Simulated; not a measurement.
BNH₄ClF: several calculations on one system

## 1. Relaxation

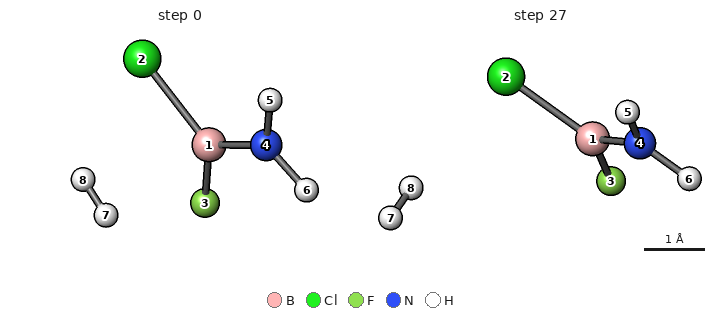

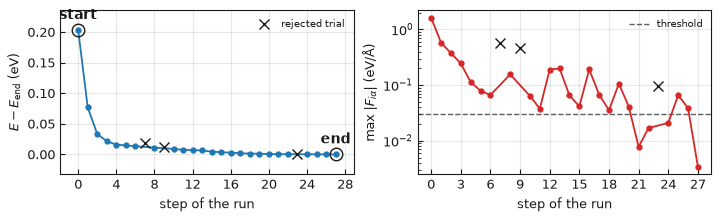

First and last geometry of a relaxation of BNH4ClF, with the history of the run. A ball-and-stick model, seen at a tilt.

The run was meant to prepare an end point of a later path (reaction) calculation, from a guessed geometry; whether the relaxed structure still is that end point isn't judged here.

Computed with RKS PBE/def2-SVP.

Input file:
```yaml
crystal:
  periodic: [false, false, false]
  atoms:
    - { symbol: B, position_ang: [-0.077265, -0.163873, -0.007053] }
    - { symbol: Cl, position_ang: [-0.049008, -0.733198, 1.734897] }
    - { symbol: F, position_ang: [1.087814, 0.159105, -0.575953] }
    - { symbol: "N", position_ang: [-1.275646, -0.180095, -0.728346] }
    - { symbol: H, position_ang: [-2.161037, -0.444252, -0.301757] }
    - { symbol: H, position_ang: [-1.325635, 0.076848, -1.712832] }
    - { symbol: H, position_ang: [-0.189395, 2.116231, 0.732619] }
    - { symbol: H, position_ang: [-0.164028, 1.819134, 1.389724] }
basis:
  gaussian: { orbitals: def2-SVP }
hamiltonian:
  xc: pbe
relax:
  f_tol: 0.03
  max_steps: 50
output:
  orbitals: {}
```

Run as
```bash
dft run input.yaml --threads 1 --pin off --max-ram 2048MiB --backend cpu --events-out ev --progress --plain --runs-dir out
```

### Read the history and describe the run.

It converged. After 24 accepted moves (27 points after the start) the energy has fallen by 0.203 eV. Largest force component: 1.6 eV/Å at the start, 0.0034 eV/Å at the end. The line search rejected the trial steps at points 7, 9, 23 of the run, counted from 0. The forces were under the threshold at step 21 (counted from 0), but the run went on from there. The largest move after the best rigid fit is that of H7, 1.44 Å. By element the largest moves are H 1.44 Å, F 0.96 Å, B 0.48 Å, Cl 0.32 Å, N 0.26 Å. Among the contacts that change: B1–Cl2 1.833 → 1.784 Å, H7–H8 0.722 → 0.769 Å.

Limits of the set-up: the start holds two separate molecules, 2.4 Å apart at their closest, whose relative position is a soft coordinate and is computed without a dispersion correction.

## 2. Relaxation

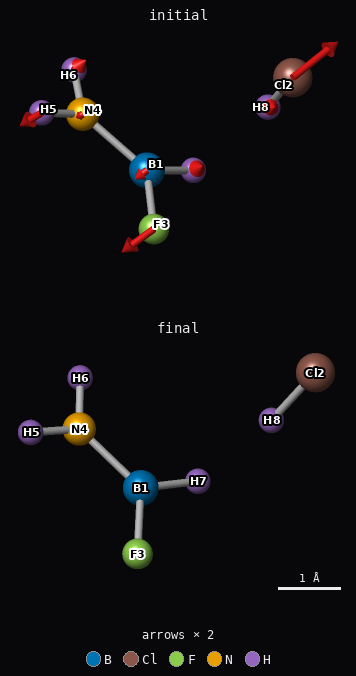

The structure of BNH$_{4}$ClF before (top) and after (bottom) a relaxation, at one scale. The red arrows give the displacements, magnified 2 times.

Style: ball-and-stick. Shown at a tilt.

The run was meant to prepare an end point of a later path (reaction) calculation, from a guessed geometry; whether the relaxed structure still is that end point isn't judged here.

Level of theory: RKS PBE/def2-SVP. Settings: no spin polarisation; force threshold 0.03 eV/Å; at most 50 steps.

Q: Summarise the run.

A: Over 9 accepted moves (11 points after the start) the energy falls by 0.078 eV. The largest force component goes from 0.66 to 0.016 eV/Å. The line search rejected the trial steps at points 2, 7 of the run, counted from 0. The largest move after the best rigid fit is that of Cl2, 0.54 Å. By element the largest moves are Cl 0.54 Å, F 0.35 Å, H 0.25 Å, B 0.13 Å, N 0.06 Å. Near-neighbour distances that change, for instance: Cl2–H8 1.338 → 1.305 Å, B1–H7 1.206 → 1.223 Å.

## 3. Path

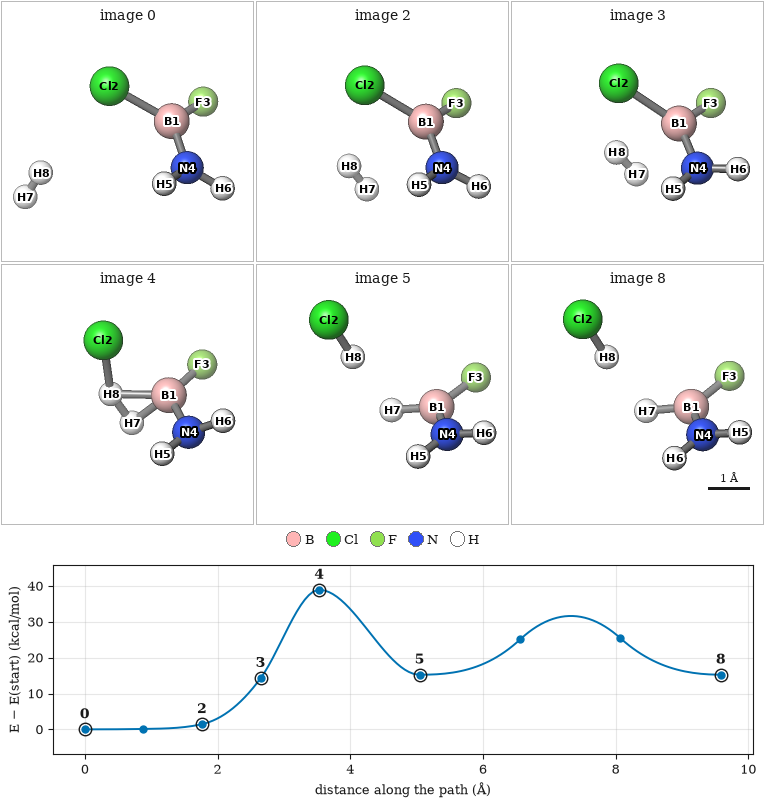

A nudged-elastic-band calculation for BNH₄ClF, made up at the start of BNH₂ClF and H$_{2}$. Images are numbered from 0 (start) to 8 (end). A ball-and-stick model, seen at a tilt.

Computed with an electronic-structure code, RKS PBE/def2-SVP. Settings: 7 movable images; climbing image; force threshold 0.03 eV/Å; iteration limit 60; starting path through a guess of the saddle point.

Question: Read off the barrier and say what moves.

Answer: The highest point, image 4, lies 38.9 kcal/mol above the start and 23.7 kcal/mol above the end; the end is at +15.2 kcal/mol relative to the start. The profile has 2 maxima (images 4, 7) with a dip at image 5 (+15.2 kcal/mol), so the process runs in steps. The path has more than one stage, and so few images may leave a stage unresolved. Breaking: B1–Cl2 (1.78 → 2.19 at the top → 3.55 Å), H7–H8 (0.77 → 0.98 at the top → 1.82 Å). Forming: B1–H7 (4.21 → 1.38 at the top → 1.22 Å), Cl2–H8 (2.99 → 1.67 at the top → 1.31 Å). The band converged in 43 iterations. The largest component of the band force went from 11 to 0.03 eV/Å. The climbing image converged on the top of the path. Its vibrational analysis gives one imaginary mode (761i cm⁻¹), as a transition state must have.

Limits of the set-up: the start holds two separate molecules, 3.0 Å apart at their closest, whose relative position is a soft coordinate and is computed without a dispersion correction.

Cost: 4.3 min on 1 thread of Intel(R) Xeon(R) 6975P-C (Granite Rapids), with other jobs on the host, peak memory 0.14 GiB.
